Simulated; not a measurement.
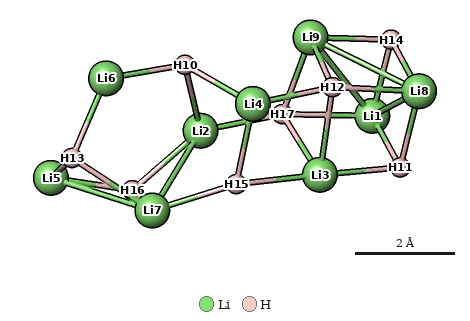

Fig. 1: The structure as given in the input (ball-and-stick view, seen at a tilt; atoms are numbered from 1 in the order of the input). Sticks mark near contacts. Bond lengths as drawn: H–Li 1.72 to 2.06 Å and Li–Li 2.50 to 2.55 Å.

## Li9H8: one change and its effect

System: Li9H8, charge +1.
Method of run A: RKS PBE-D4/def2-TZVP.

The geometry comes from this level: PBE-D4/def2-SVP. Text and figures count atoms from 1; the logs count them from 0 in places.

## Input, run A
```yaml
crystal:
  periodic: [false, false, false]
  atoms:
    - {symbol: Li, position_ang: [1.550311, -0.255375, -2.849414]}
    - {symbol: Li, position_ang: [-0.617564, 1.085524, -0.163375]}
    - {symbol: Li, position_ang: [-0.041431, -1.379134, -1.103796]}
    - {symbol: Li, position_ang: [0.401778, -0.924042, 1.376907]}
    - {symbol: Li, position_ang: [-3.077385, 2.439243, 1.348284]}
    - {symbol: Li, position_ang: [-0.797780, 1.379694, 2.923963]}
    - {symbol: Li, position_ang: [-2.511428, -0.003720, 1.062054]}
    - {symbol: Li, position_ang: [2.470186, -2.092677, -1.411158]}
    - {symbol: Li, position_ang: [2.178432, 0.238643, -0.424902]}
    - {symbol: H, position_ang: [0.311611, 0.887591, 1.658234]}
    - {symbol: H, position_ang: [0.979409, -1.932466, -2.443400]}
    - {symbol: H, position_ang: [1.571360, -1.436900, 0.171656]}
    - {symbol: H, position_ang: [-2.519550, 1.258201, 2.583571]}
    - {symbol: H, position_ang: [3.039750, -0.411274, -1.819514]}
    - {symbol: H, position_ang: [-1.133662, -0.913034, 0.395685]}
    - {symbol: H, position_ang: [-2.378157, 1.543200, 0.051654]}
    - {symbol: H, position_ang: [0.574121, 0.516536, -1.356448]}
basis:
  gaussian: {orbitals: def2-TZVP, initial_orbitals: start.molden}
total_charge: 1
hamiltonian: {xc: pbe, dispersion: d4}
scf: {omitted_lower_state_checks: [starts]}
output: {orbitals: {seedname: orbitals}}
```

Command:
```bash
dft run in.yaml --threads 4 --pin off --events-out ev --progress --plain --max-ram 3916MiB
```

Hardware: 4 threads of Arm Neoverse V1, 23 GiB of memory available, shared host.

## Output (run A)
```
Functional definition: PBE
  parameter kappa = 0.804
  parameter beta = 0.06672455060314922
  exchange = pbe_x(kappa = kappa, mu = beta*pi^2/3)
  correlation = pbe_c(beta = beta)
these checks for a lower state are left out or cut short: starts
1513 factors; their error is unknown
mean field evaluation 1: about -1965.3521 eV, gradient 8.4e0 eV
mean field evaluation 2: about -1965.4274 eV, gradient 9.2e-2 eV
mean field evaluation 4: about -1965.4215 eV, gradient 8.8e-5 eV
mean field -1965.42153272 eV, -72.2279091169 hartree, gradient 4.8e-6 eV, S^2 0.000000; 0 other end points of the search recorded, 0 dependent functions left out
reference -1965.42166369 eV, -72.2279139299 hartree; 17, 17 occupied and 157, 157 virtual orbitals, 1513 factors
Total energy: -1965.71378925 eV, -72.2386493463 hartree
Checks for a lower state left out: starts
```

For run B the input was changed thus:
```diff
-  gaussian: {orbitals: def2-TZVP, initial_orbitals: start.molden}
+  gaussian: {orbitals: def2-SVP, initial_orbitals: start.molden}
```

What does this change do to the results?

The total energy of run B is 32.2 kcal/mol higher, which measures the change of settings and not a stability. The HOMO goes from −8.33 to −8.25 eV. The LUMO goes from −4.80 to −4.75 eV. The basis functions go from 174 to 121.

## Output (run B)
```
Functional definition: PBE
  parameter kappa = 0.804
  parameter beta = 0.06672455060314922
  exchange = pbe_x(kappa = kappa, mu = beta*pi^2/3)
  correlation = pbe_c(beta = beta)
these checks for a lower state are left out or cut short: starts
1688 factors; their error is unknown
mean field evaluation 1: about -1964.0363 eV, gradient 4.9e0 eV
mean field evaluation 2: about -1964.1607 eV, gradient 9.3e-2 eV
mean field evaluation 4: about -1964.0263 eV, gradient 7.9e-5 eV
mean field -1964.02631796 eV, -72.1766359202 hartree, gradient 8.8e-5 eV, S^2 0.000000; 0 other end points of the search recorded, 0 dependent functions left out
reference -1964.02643460 eV, -72.1766402066 hartree; 17, 17 occupied and 104, 104 virtual orbitals, 1688 factors
Total energy: -1964.31856016 eV, -72.1873756231 hartree
Checks for a lower state left out: starts
```

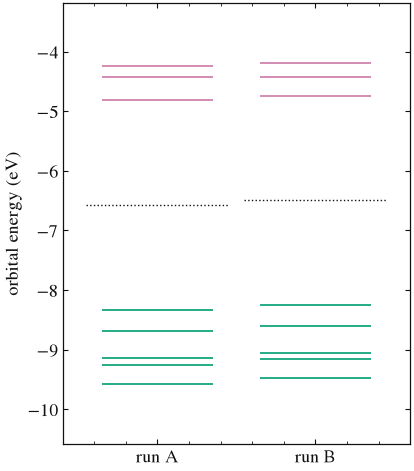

Fig. 2: The five highest filled and three lowest empty orbital energies of the two runs; the dotted lines part filled from empty levels. The HOMO–LUMO gap is 3.53 eV in run A and 3.50 eV in run B.

## The two runs side by side

```tsv
quantity	run A	run B
outcome	converged	converged
total energy (hartree)	−72.238649	−72.187376
HOMO (eV)	−8.33	−8.25
LUMO (eV)	−4.80	−4.75
basis functions	174	121
wall time (shared host)	1.9 s	1.6 s
```
